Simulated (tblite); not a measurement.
## Frequency calculation of C₆H₁₆AlNS

- system: C₆H₁₆AlNS, SMILES C[S][AlH][N](C)C(C)(C)C
- method: GFN2-xTB harmonic vibrations, gas phase (tblite 0.8.0)

It belongs to a series of runs on one base structure; here: H on N replaced by tBu.

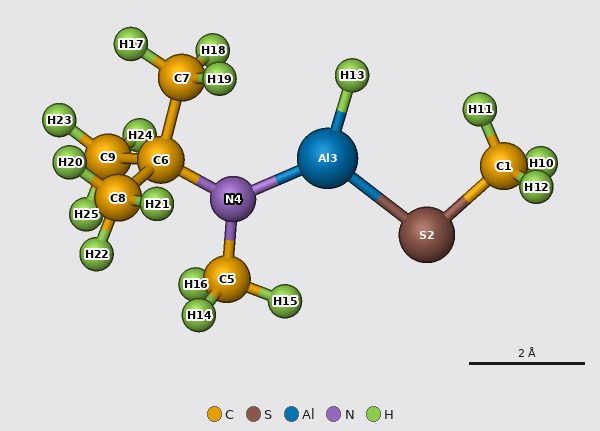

**Figure 1.** The structure (ball-and-stick view, seen at a tilt; atoms are numbered from 1 in the order of the input). Sticks mark near contacts.

### Results in brief

```tsv
quantity	value
outcome	converged
total energy	−770.1026 eV
zero-point energy	130.5390 kcal/mol
hardware	1 CPU thread, shared host
wall time	5.6 s
peak memory	0.18 GiB
```

### The input
```
{"job": {"kind": "ir", "xc": "GFN2-xTB", "basis": "xTB"}, "charge": 0, "multiplicity": 1}
C      4.460025     0.846082     0.510399
S      3.353335    -0.600356     0.346463
Al     1.434320     0.478869     0.137964
N     -0.067796    -0.497237     0.017718
C      0.069691    -1.951470    -0.034594
C     -1.431046     0.022868    -0.031598
C     -1.314490     1.544498    -0.000128
C     -2.252200    -0.436918     1.181804
C     -2.147592    -0.392996    -1.323846
H      5.216034     0.781925    -0.265980
H      3.892412     1.773332     0.404019
H      4.930632     0.806107     1.488051
H      1.622110     2.004055     0.095483
H     -0.442862    -2.441217     0.797335
H      1.134339    -2.193252     0.035016
H     -0.308850    -2.364149    -0.973602
H     -2.292660     2.017218    -0.036009
H     -0.722055     1.881619    -0.851088
H     -0.802287     1.850664     0.913065
H     -3.204188     0.087635     1.206614
H     -1.707210    -0.219658     2.098561
H     -2.454107    -1.503911     1.139442
H     -3.092196     0.138076    -1.410366
H     -1.527358    -0.148307    -2.183956
H     -2.356938    -1.459333    -1.332901
```

The first line tells a small driver script what to run in tblite; the rest is the geometry in Å.

Run as:
```bash
OMP_NUM_THREADS=1 python <driver script> task.json out
```

### The program's output
```
mode    cm-1     km/mol
  1      20.8      0.24
  2      45.3      2.19
  3      66.1      2.61
  4      98.1      1.41
  5     147.8      0.63
  6     152.7      9.10
  7     163.1      0.14
  8     182.1      2.06
  9     190.3      0.07
 10     229.4      0.20
 11     268.2      7.27
 12     291.2      0.12
 13     298.9      0.07
 14     340.5      5.47
 15     347.9      0.03
 16     401.0     59.12
 17     409.3     26.73
 18     437.6      9.75
 19     476.3     11.28
 20     497.4     69.36
 21     622.3      5.56
 22     696.3     63.93
 23     745.9    282.39
 24     820.7     39.79
 25     935.5     45.17
 26     943.1      0.32
 27     943.8      0.12
 28     949.6      0.73
 29     955.1      0.14
 30     959.2     37.09
 31    1020.1      1.54
 32    1022.3      0.81
 33    1095.0      1.83
 34    1101.3     22.00
 35    1164.9      3.15
 36    1224.0     31.40
 37    1238.2    129.70
 38    1260.4     32.06
 39    1317.1      2.55
 40    1386.0      6.83
 41    1392.3      7.18
 42    1406.9      1.19
 43    1414.1      3.75
 44    1438.2      5.12
 45    1457.4      2.84
 46    1464.5      0.11
 47    1467.7      4.44
 48    1469.8      4.31
 49    1487.8      0.92
 50    1488.2      0.84
 51    1503.2      1.19
 52    1505.2      5.62
 53    1510.5      4.11
 54    1794.0    359.80
 55    2929.6     40.93
 56    2937.5      2.34
 57    2943.7     52.46
 58    2955.4     33.27
 59    2979.1     27.79
 60    2990.8     33.88
 61    3023.7     45.35
 62    3026.2     27.09
 63    3028.3      0.79
 64    3032.0      4.29
 65    3036.5      7.17
 66    3038.1    114.43
 67    3039.9      6.20
 68    3041.6      5.25
 69    3046.7     58.21
```

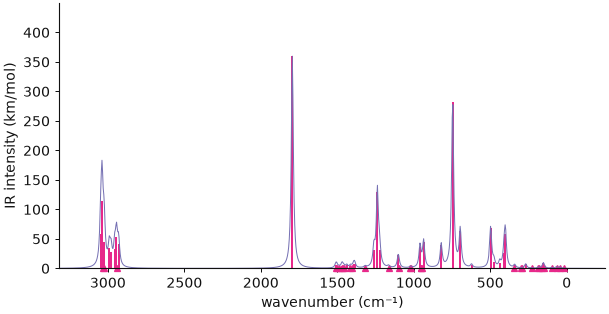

**Figure 2.** Harmonic infrared spectrum, unscaled: sticks (degenerate modes added up, dark ones marked on the axis) with a Lorentzian envelope of 16 cm⁻¹ full width, scaled to the tallest stick. 69 modes from 21 to 3047 cm⁻¹, none imaginary. The strongest line is at 1794 cm⁻¹ (360 km/mol).

Hardware used: one thread of Intel Xeon at 2.5 GHz. The machine was shared with other jobs.
